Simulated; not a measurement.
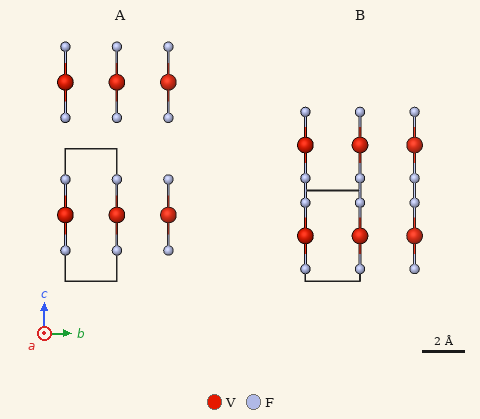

Two geometries of a crystal of VF₂ (a generated structure, set up in P6/mmm) (coarse preliminary run), drawn at one scale. One is the start of a relaxation, the other its converged end. The picture is a ball-and-stick view of the cell of the calculation, repeated 1 × 2 × 2 with one cell outlined, seen along the a axis.

Level of theory: DFT PBE, scalar-relativistic, plane waves, PAW. Settings: plane-wave cutoff 420 eV; k-point mesh 6 × 6 × 4; occupations gaussian; smearing width 0.1 eV; collinear spin; cell and atoms relaxed; force threshold 0.04 eV/Å; at most 70 steps.

Question: Which one is relaxed?

Answer: Structure A is the relaxed one. The largest moves relative to the cell, 0.63 Å, are those of F atoms. V stays in place. The drawn cell changes as follows: a = b 3.060 → 2.887 Å (−5.7 %), c 4.410 → 6.442 Å (+46.1 %); the volume changes by +30.0 %. Some distances before and after: F–F 1.190 → 2.989 Å, V–V 3.060 → 2.887 Å, F–V 1.610 → 1.727 Å. The space group stays P6/mmm (No. 191). After 16 accepted moves (19 points after the start) the energy has fallen by 4866 meV per atom. The largest force component goes from 29 to 0.027 eV/Å. Pressure: 115.86 GPa at the start and 0.09 GPa at the end. At 3 points the geometry stayed and the basis and grid were re-selected for the new cell (energy shift of 136 meV per atom at most each time). The program noted that the starting moments weren't kept. The run may lie on a higher electronic state than the lowest, so the end point isn't shown to be the ground-state structure.

Cost: the PBE cell relaxation behind this (3 atoms in its input) took 59 s of wall time on one thread of Arm Neoverse V1, with a peak memory of 0.32 GiB. Command: `dft run input.yaml --threads 1 --pin off --max-ram 2560MiB --backend cpu --events-out ev --progress --plain --runs-dir out`. The host was shared, so the time is rough. The program was a development build.
